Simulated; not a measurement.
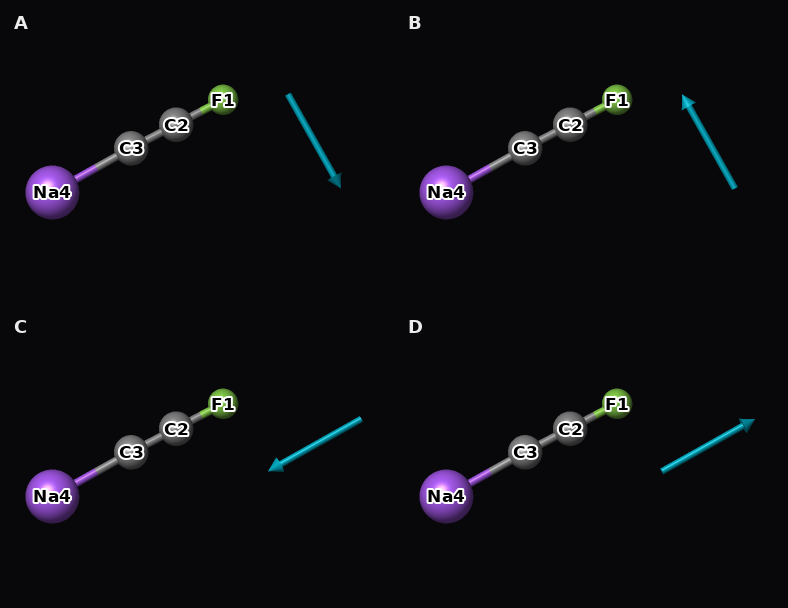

The same molecule four times, each with an arrow. Computed geometry: PBE-D4/def2-SVP optimisation. No frequency run is at hand to confirm it as a minimum. Method: RKS PBE-D4/def2-SVP.

Question: Which arrow points along the dipole moment, from the negative to the positive end?

Answer: C. The dipole moment is 7.68 D; it points from the side of F1 to the side of Na4 (the outermost atoms at the two ends).

Run time: the run behind this (4 atoms in its input) needed 11 s (wall time) on 2 threads of Arm Neoverse V1. The host was shared, so the time is rough. The program was a development build.
